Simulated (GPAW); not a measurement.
# Screening of a field by Cr2CCl2 MXene monolayer, part 2 of 2

How does Cr2CCl2 MXene monolayer screen a perpendicular field?

GPAW 26.7.0; GPAW, PAW setups; layer in a repeated cell with vacuum, relaxation of atoms and in-plane cell (the session's first sound run).

So far, dipole along the normal (e·Å): step 2 (relaxation) 1.9e-4; step 3 (the slab's potential) -4.4e-5; step 4 (field on) -0.0651; step 5 (In a field) -0.0325.

## (6) Field on

Level of this step: GPAW, PAW setups; slab in vacuum (GPAW).

run.py

```python
import json
import numpy as np
from ase import Atoms
from gpaw import GPAW, PW
from gpaw.external import ConstantElectricField

slab = Atoms(
    ['Cl', 'Cr', 'C', 'Cr', 'Cl'],
    positions=[
        [-0.00000, 1.83484, 8.00000],
        [1.58902, 0.91743, 9.65187],
        [-0.00000, -0.00000, 10.58319],
        [-0.00000, 1.83484, 11.51451],
        [1.58902, 0.91743, 13.16637]],
    cell=[[3.17805, -0.0, 0.0], [-1.58902, 2.75227, 0.0], [0.0, 0.0, 21.1664]],
    pbc=[True, True, False],
    magmoms=[0.0, 2.0, 0.0, 2.0, 0.0])

slab.calc = GPAW(mode=PW(500), xc='PBE', kpts={'size': (12, 12, 1), 'gamma': True},
                 occupations={'name': 'fermi-dirac', 'width': 0.05}, nbands='160%',
                 convergence={'density': 1e-05}, maxiter=200,
                 poissonsolver={'dipolelayer': 'xy'},
                 external=ConstantElectricField(-0.05, [0, 0, 1]),
                 symmetry={'tolerance': 1e-3}, txt='slab.txt')
result = {}
energy = slab.get_potential_energy()
fermi = slab.calc.get_fermi_level()
v = slab.calc.get_electrostatic_potential().mean((0, 1)) - fermi
n = slab.calc.get_pseudo_density().mean((0, 1))
L = slab.cell[2, 2]
z = np.arange(len(v)) * L / len(v)
low, high = slab.positions[:, 2].min(), slab.positions[:, 2].max()
below, above = np.interp([low - 5.8, high + 5.8], z, v)
slopes = [np.interp(x, z, np.gradient(v, z)) for x in (low - 5.8, high + 5.8)]
eps = np.array([[slab.calc.get_eigenvalues(k, s) for k in range(len(slab.calc.get_ibz_k_points()))]
                for s in range(slab.calc.get_number_of_spins())]) - fermi
top, bottom = eps[eps < 0].max(), eps[eps > 0].min()
dipole = slab.get_dipole_moment()[2]
print(f'energy {energy:.4f} eV, Fermi level {fermi:.4f} eV, dipole {dipole:.5f} e A')
print(f'potential 5.8 A off the faces, from the Fermi level: lower {below:.4f} eV, upper {above:.4f} eV')
print(f'slope of the potential there: lower {slopes[0]:.5f}, upper {slopes[1]:.5f} eV/A')
print(f'nearest levels on the mesh: {top:.4f} and {bottom:.4f} eV')
print('magnetic moment', round(slab.get_magnetic_moment(), 3))
result.update(energy=energy, fermi=fermi, dipole=dipole, below=below, above=above, slopes=slopes, edges=[top, bottom],
              z=z.tolist(), v=v.tolist(), n=n.tolist(), positions=slab.positions.tolist(),
              forces=slab.get_forces(apply_constraint=False).tolist(), moments=slab.get_magnetic_moments().tolist())
json.dump(result, open('result.json', 'w'))
```

On the command line:

```sh
OMP_NUM_THREADS=1 OPENBLAS_NUM_THREADS=1 python run.py
```

The program printed:

```text
energy -33.7133 eV, Fermi level -0.3680 eV, dipole -0.01628 e A
potential 5.8 A off the faces, from the Fermi level: lower 5.0355 eV, upper 5.3723 eV
slope of the potential there: lower -0.00007, upper 0.00007 eV/A
nearest levels on the mesh: -0.0244 and 0.0104 eV
magnetic moment 3.261
```

Wall time 18 min (1 thread of Arm Neoverse V1, shared host); peak memory 0.65 GiB.

The electrostatic potential energy of an electron (without an applied field's), less the Fermi level, planar mean oscillates, so the rows of the table below give means over windows of 1.42 Å about each position, cut where the curve ends. Its maxima inside the range that stand out by 2 % of the span (Å: eV): 8.8: -3.05, 10.2: -10.2, 11.0: -10.2, 12.4: -2.89. Its minima: 8.0: -19.0, 9.6: -14.7, 10.6: -13.3, 11.5: -14.6, 13.1: -18.7.

Table of electrostatic potential energy of an electron (without an applied field's), less the Fermi level, planar mean by z; means over each step:

| z (Å) | electrostatic potential energy of an electron (without an applied field's), less the Fermi level, planar mean (eV) |
| --- | --- |
| 0.71 | 5.06 |
| 2.13 | 5.04 |
| 3.55 | 5.04 |
| 4.97 | 5.03 |
| 6.39 | 4.55 |
| 7.81 | -9.09 |
| 9.23 | -8.70 |
| 10.65 | -11.6 |
| 12.07 | -8.00 |
| 13.49 | -7.84 |
| 14.91 | 5.06 |
| 16.33 | 5.37 |
| 17.75 | 5.37 |
| 19.17 | 5.37 |
| 20.59 | 5.36 |

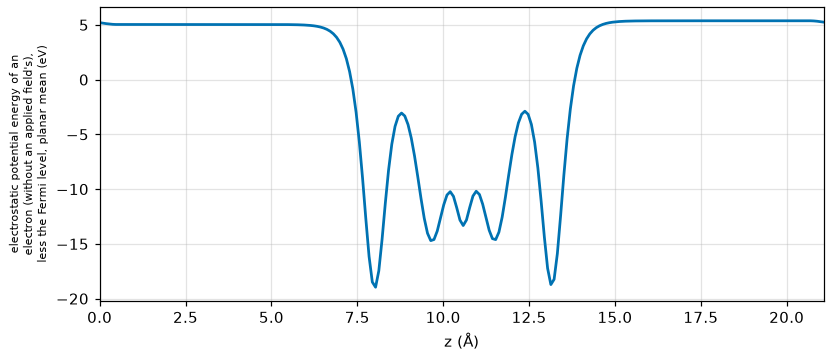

Electrostatic potential energy of an electron (without an applied field's), less the Fermi level, planar mean, plotted against z.

## (7) In a field

run.py, as its differences from that of step 6:

```diff
@@ -22,3 +22,3 @@
                  poissonsolver={'dipolelayer': 'xy'},
-                 external=ConstantElectricField(-0.05, [0, 0, 1]),
+                 external=ConstantElectricField(0.05, [0, 0, 1]),
                  symmetry={'tolerance': 1e-3}, txt='slab.txt')
```

The program printed:

```text
energy -33.7133 eV, Fermi level -0.3680 eV, dipole 0.01625 e A
potential 5.8 A off the faces, from the Fermi level: lower 5.3721 eV, upper 5.0359 eV
slope of the potential there: lower -0.00007, upper 0.00007 eV/A
nearest levels on the mesh: -0.0244 and 0.0104 eV
magnetic moment 3.261
```

Wall time 18 min (1 thread); peak memory 0.65 GiB.

## (8) In a field

run.py, as its differences from that of step 7:

```diff
@@ -22,3 +22,3 @@
                  poissonsolver={'dipolelayer': 'xy'},
-                 external=ConstantElectricField(0.05, [0, 0, 1]),
+                 external=ConstantElectricField(0.1, [0, 0, 1]),
                  symmetry={'tolerance': 1e-3}, txt='slab.txt')
```

The program printed:

```text
energy -33.7145 eV, Fermi level -0.3682 eV, dipole 0.03253 e A
potential 5.8 A off the faces, from the Fermi level: lower 5.5407 eV, upper 4.8678 eV
slope of the potential there: lower -0.00007, upper 0.00008 eV/A
nearest levels on the mesh: -0.0244 and 0.0104 eV
magnetic moment 3.261
```

The job ended after 17 min (1 thread; peak memory 0.66 GiB).

The dipole is now 0.0325 e Å, against -4.4e-5 in the run without a field.

## (9) Field on

run.py, as its differences from that of step 8:

```diff
@@ -22,3 +22,3 @@
                  poissonsolver={'dipolelayer': 'xy'},
-                 external=ConstantElectricField(0.1, [0, 0, 1]),
+                 external=ConstantElectricField(0.2, [0, 0, 1]),
                  symmetry={'tolerance': 1e-3}, txt='slab.txt')
```

The program printed:

```text
energy -33.7194 eV, Fermi level -0.3691 eV, dipole 0.06505 e A
potential 5.8 A off the faces, from the Fermi level: lower 5.8784 eV, upper 4.5328 eV
slope of the potential there: lower -0.00007, upper 0.00008 eV/A
nearest levels on the mesh: -0.0245 and 0.0105 eV
magnetic moment 3.261
```

Wall time 21 min (1 thread); peak memory 0.65 GiB.

The electrostatic potential energy of an electron (without an applied field's), less the Fermi level, planar mean oscillates, so the rows of the table below give means over windows of 1.42 Å about each position, cut where the curve ends. Its maxima inside the range that stand out by 2 % of the span (Å: eV): 1.7: 5.88, 8.8: -2.63, 10.2: -10.1, 11.0: -10.3, 12.4: -3.30. Its minima: 8.0: -18.4, 9.6: -14.5, 10.6: -13.3, 11.5: -14.8, 13.1: -19.3.

Table of electrostatic potential energy of an electron (without an applied field's), less the Fermi level, planar mean by z; means over each step:

| z (Å) | electrostatic potential energy of an electron (without an applied field's), less the Fermi level, planar mean (eV) |
| --- | --- |
| 0.71 | 5.79 |
| 2.13 | 5.88 |
| 3.55 | 5.88 |
| 4.97 | 5.87 |
| 6.39 | 5.37 |
| 7.81 | -8.44 |
| 9.23 | -8.38 |
| 10.65 | -11.6 |
| 12.07 | -8.35 |
| 13.49 | -8.51 |
| 14.91 | 4.23 |
| 16.33 | 4.53 |
| 17.75 | 4.53 |
| 19.17 | 4.53 |
| 20.59 | 4.59 |

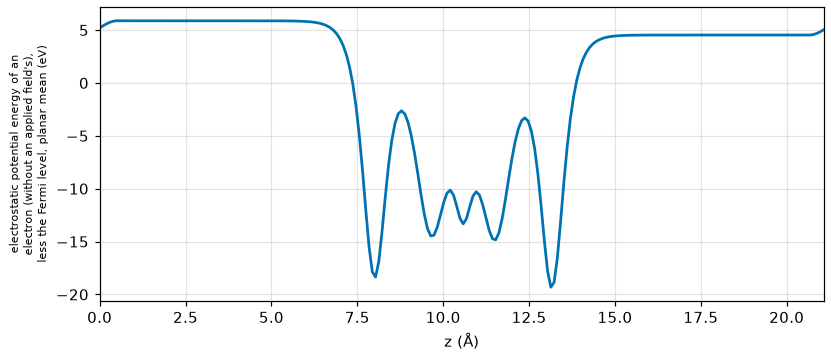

Electrostatic potential energy of an electron (without an applied field's), less the Fermi level, planar mean against z.

The dipole is now 0.0650 e Å, against -4.4e-5 in the run without a field.

## (10) Field on

run.py, as its differences from that of step 9:

```diff
@@ -22,3 +22,3 @@
                  poissonsolver={'dipolelayer': 'xy'},
-                 external=ConstantElectricField(0.2, [0, 0, 1]),
+                 external=ConstantElectricField(0.3, [0, 0, 1]),
                  symmetry={'tolerance': 1e-3}, txt='slab.txt')
```

The program printed:

```text
energy -33.7275 eV, Fermi level -0.3702 eV, dipole 0.09761 e A
potential 5.8 A off the faces, from the Fermi level: lower 6.2172 eV, upper 4.1978 eV
slope of the potential there: lower -0.00007, upper 0.00008 eV/A
nearest levels on the mesh: -0.0245 and 0.0105 eV
magnetic moment 3.261
```

Elapsed: 17 min, on 1 thread; peak memory 0.65 GiB.

The dipole is now 0.0976 e Å, against -4.4e-5 in the run without a field.

## (11) The series

The members are put on one axis.

This step: induced dipole against applied field (GPAW 26.7.0).

Dipole along the normal against field:

| field (V/Å) | dipole along the normal (e·Å) |
| --- | --- |
| -0.200 | -0.0651 |
| -0.100 | -0.0325 |
| -0.050 | -0.0163 |
| 0.000 | -4.4e-5 |
| 0.050 | 0.0163 |
| 0.100 | 0.0325 |
| 0.200 | 0.0650 |
| 0.300 | 0.0976 |

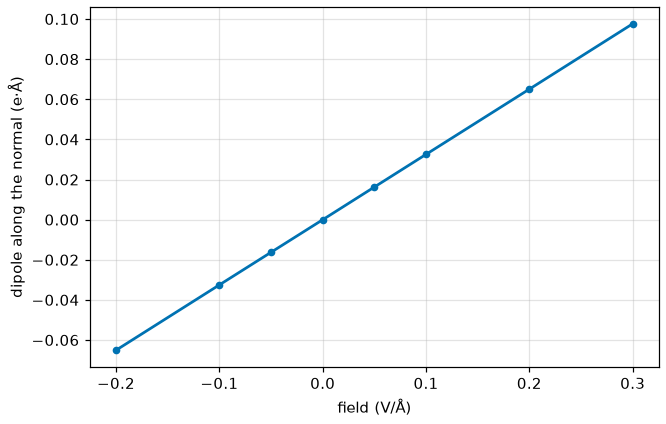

Dipole along the normal against field.

## (12) What came out

| Item | Value |
| --- | --- |
| work function, upper and lower face | 5.208 and 5.200 eV |
| dipole along the normal | -4.4e-5 e Å, near the numerical noise |
| induced dipole per field | 0.325 e Å per V/Å |
| out-of-plane polarisability per area, α/(ε0 A) | 6.73 Å |

**Reading.** The field induces 0.325 e Å per V/Å, a polarisable thickness α/(ε0 A) of 6.73 Å beside 5.17 Å between the outermost nuclei. A perfect conductor would give the distance between its two image planes; a dielectric of thickness t gives t(1 - 1/ε). The induced dipole is linear in the field over this range. The starting lattice was a guess from atomic radii; the relaxation moved it by 12 %. One magnetic start was tried; another order may lie lower. The layer's cell and atoms come from the relaxation; spin-orbit coupling and temperature are left out.

[Logs are printed without paths, hosts, clocks, repeated set-up lines and the standing remarks that a program may print on its own settings, such as how far it seeks lower states.]

[Hosts, paths, dates, database ids (printed as entryN), source tags and the programs' standing remarks are cut or masked in the printed files.]
